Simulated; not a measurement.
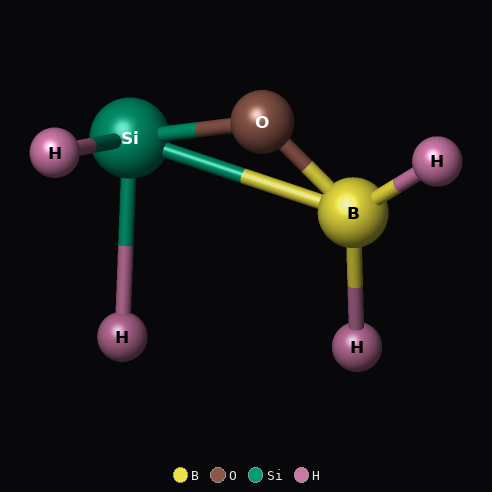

The structure as it stands in the input.

The calculation was set up as follows.

```yaml
crystal:
  periodic: [false, false, false]
  atoms:
    - {symbol: B, position_ang: [-0.779041, 0.255118, -0.382405]}
    - {symbol: O, position_ang: [-0.377475, 0.311635, 0.611569]}
    - {symbol: Si, position_ang: [0.529334, -0.655868, 0.937477]}
    - {symbol: H, position_ang: [-0.486668, -0.510157, -1.411257]}
    - {symbol: H, position_ang: [-1.473706, 0.990274, -0.279290]}
    - {symbol: H, position_ang: [1.390427, 0.651978, 1.069743]}
    - {symbol: H, position_ang: [1.197129, -1.042980, -0.545837]}
basis:
  gaussian: {orbitals: def2-SVPD}
total_charge: -1
hamiltonian: {xc: pbe, dispersion: d4}
relax: {f_tol: 0.03, max_steps: 250}
```

It was started with:

```sh
dft run in.yaml --threads 2 --pin off --events-out ev --progress --plain --max-ram 4352MiB
```

Result (its end):

```
mean field -10655.68859809 eV, -391.5893332945 hartree, gradient 2.2e-5 eV, S^2 0.000000; 1 other end points of the search recorded, 0 dependent functions left out
the calculation of the forces begins
reference -10655.68864429 eV, -391.5893349926 hartree; 16, 16 occupied and 83, 83 virtual orbitals, 828 factors
Total energy: -10655.82888318 eV, -391.5944886767 hartree
Atom 0 at    -1.121810     0.361496    -0.573264 Å, force    -0.000049    -0.000801     0.001429 eV/Å
Atom 1 at    -0.402603     0.318539     0.539364 Å, force    -0.006643     0.000251    -0.009468 eV/Å
Atom 2 at     0.957113    -0.775447     1.134478 Å, force    -0.001873    -0.002553    -0.001298 eV/Å
Atom 3 at    -0.881860    -0.356143    -1.551739 Å, force     0.004194    -0.000258     0.006264 eV/Å
Atom 4 at    -2.079059     1.146885    -0.643716 Å, force    -0.000764     0.002970     0.002913 eV/Å
Atom 5 at     1.958070     0.401147     1.367045 Å, force     0.001937     0.003092     0.001141 eV/Å
Atom 6 at     1.570148    -1.096476    -0.272167 Å, force     0.003198    -0.002702    -0.000980 eV/Å
Dipole moment:    -0.215295     0.196148    -0.168681 e Å
```

Timing: the run behind this (7 atoms in its input) took 16 s of wall time on 2 threads of Arm Neoverse V2. The host was shared, so the time is rough. The program was a development build.
